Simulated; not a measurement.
# honeycomb SiC 4 layers, AA': gap against applied field, fitted and tested on a withheld row

System: honeycomb SiC 4 layers, AA', 4 C and 4 Si in the cell. Cell as run: a = 3.151, b = 3.151, c = 25.209 Å, angles 90.0, 90.0, 120.0°, 8 atoms. From the study “4-layer honeycomb SiC (AA') in a perpendicular field”.

Method: plane-wave DFT, PBE-D3(BJ), built-in PAW; response to a field along the normal, atoms held. The program's warnings: xc potential rough in thin density. Semilocal functionals give gaps that are too small, and excitons are not included.

The smaller of the gaps on the path and on the k-mesh, counted as 0 under 0.03 eV.

Computed values, one withheld:

```tsv
applied field (V/Å)	gap (eV)
-0.1	1.1273
0	1.1285
0.1	?
0.2	1.1237
0.3	1.1178
```

Q: Fit the rows given and predict the gap at applied field = 0.1 V/Å.

**Law.** A field shifts band edges to first order where they sit on different layers and to second order through mixing, so the gap is fitted as a parabola in the field. In symbols, E_g = c0 + c1 F + c2 F², with gap in eV.

**Fit.** Least squares on 4 rows gives c0 = 1.12848, c1 = -1.3333e-4 and c2 = -0.118333.

```tsv
applied field (V/Å)	computed	fit	computed − fit
-0.1	1.1273	1.12731	-0.00001
0	1.1285	1.12848	0.00002
0.2	1.1237	1.12372	-0.00002
0.3	1.1178	1.11779	0.00001
```

The linear term is -1.3e-4 eV per V/Å and the quadratic one -0.118 eV per (V/Å)².

**Prediction.** At applied field = 0.1 V/Å the law predicts 1.12728 eV. The computed value is 1.1273 eV, within one unit of its last digit of the prediction. The row lies between fitted rows, so this is an interpolation.

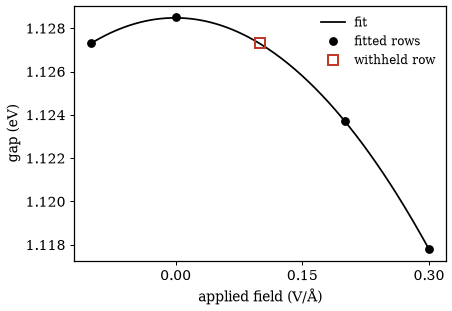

The rows, the fitted law and the withheld row.

Wall times in the study that this comes from, which may hold more runs than are used here (PBE-D3(BJ), SiC, 8 atoms, k-mesh 18×18×1, cutoff 420 eV), all on 2 threads of Arm Neoverse N1, shared host:

| run | runs | wall time |
| --- | --- | --- |
| SCF, bands and DOS | 1 | 37 s |
| SCF and bands | 4 | 43 s each |

[Logs are printed without paths, hosts, clocks, repeated set-up lines and the standing remarks that a program may print on its own settings, such as how far it seeks lower states.]

[Hosts, paths, dates, database ids (printed as entryN), source tags and the programs' standing remarks are cut or masked in the printed files.]

[Maps of the electrostatic potential energy from the program leave out the sawtooth potential of an applied field or a dipole correction, so their vacuum need not be flat; planar profiles and work functions include it.]
